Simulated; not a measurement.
# Single-point calculation, with input and output: Si₂H₅ (charge +1)

System: Si₂H₅, charge +1.
Method: HSE06/STO-3G, RKS.

The geometry is that of the parent species in another charge or spin state. The geometry comes from this level: PBE0-D4/def2-TZVP.

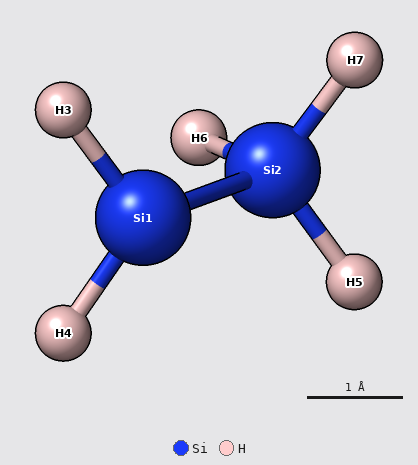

*The input geometry (ball-and-stick view, seen at an oblique angle; atoms are numbered from 1 in the order of the input).*

Input
```yaml
crystal:
  periodic: [false, false, false]
  atoms:
    - symbol: Si
      position_ang: [-0.209600, -1.361200, -0.191100]
    - symbol: Si
      position_ang: [0.357900, 0.889200, -0.062000]
    - symbol: H
      position_ang: [-0.002600, -2.123900, 1.070300]
    - symbol: H
      position_ang: [-1.573600, -1.624600, -0.725600]
    - symbol: H
      position_ang: [0.210000, 1.502800, -1.408000]
    - symbol: H
      position_ang: [-0.495800, 1.643100, 0.898600]
    - symbol: H
      position_ang: [1.774900, 1.006800, 0.372200]
basis:
  gaussian:
    orbitals: STO-3G
hamiltonian:
  xc: {name: HSE06}
total_charge: 1
accuracy: high
```

Machine: 1 thread of Arm Neoverse V1, 24 GiB of memory available, shared host.

Command:
```bash
dft run job.yaml --threads 1 --pin off --max-ram 2610MiB --events-out events.jsonl --progress --plain --runs-dir runs
```

Output
```
Functional definition: HSE06
  name "HSE06"
  parameter a = 0.25
  parameter omega = 0.11/bohr
  exchange = pbe_x - a*pbe_x_sr(omega) + a*exact_x_sr(omega)
  correlation = pbe_c
408 factors; integrals over basis functions are off by at most 4.9e-9 eV
68 factors; integrals over basis functions are off by at most 6.9e-10 eV
mean field evaluation 1: about -15638.2333 eV, gradient 1.6e1 eV
mean field evaluation 2: about -15638.2813 eV, gradient 1.4e1 eV
mean field evaluation 4: about -15639.3542 eV, gradient 4.3e-1 eV
mean field evaluation 8: about -15639.2821 eV, gradient 3.0e-3 eV
mean field evaluation 16: about -15639.2821 eV, gradient 1.8e-8 eV
mean field -15639.28214048 eV, -574.7330179766 hartree, gradient 1.8e-8 eV, S^2 0.000000; 0 other end points of the search recorded, 0 dependent functions left out
reference -15639.28214267 eV, -574.7330180570 hartree; 16, 16 occupied and 7, 7 virtual orbitals, 408 factors
Total energy: -15639.28214267 eV, -574.7330180570 hartree
```

Results in brief

| quantity | value |
| --- | --- |
| outcome | converged |
| total energy | −574.733018 hartree |
| basis functions | 23 |
| SCF solution under orbital rotations | stable |
| wall time | 1.8 s |
| peak memory | 0.11 GiB |
